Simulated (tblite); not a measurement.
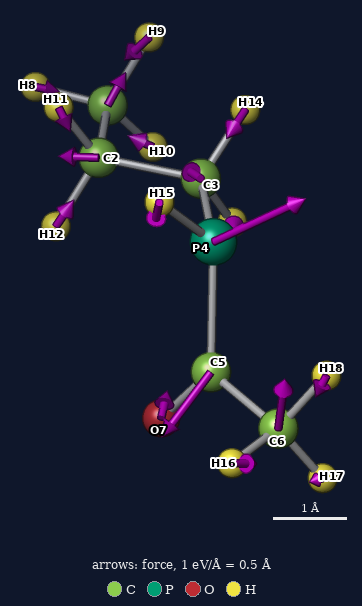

Starting geometry of C5H11OP with the computed forces as purple arrows. The picture is a ball-and-stick view, seen from a free direction.

Method: tblite 0.8.0, GFN2-xTB geometry optimisation, gas phase. 

**Is this structure relaxed? If not, where do the atoms go?**

It isn't relaxed: the largest force vector, on the P atom, is 3.20 eV/Å. The final displacements have little in common with the starting forces (cosine between the two patterns 0.15). The O atom moves most after the best rigid fit: 1.64 Å. Largest moves by element: O 1.64 Å, H 1.58 Å, P 0.96 Å, C 0.77 Å. Among the contacts that change: C–P 1.806 → 1.854 Å, H–P 1.438 → 1.398 Å, C–H 1.131 → 1.094 Å, C–H 1.103 → 1.088 Å. Bond angles that change, for instance: C–P–H 115.5° → 93.8°, C–P–H 115.7° → 98.1°, C–P–C 114.1° → 98.3°. Among other motions, groups turn about C–C by about 25°. The energy falls by 156.7 kJ/mol in 117 geometry steps. The run took 0.61 s on 1 thread of Arm Neoverse V2, on a shared host.
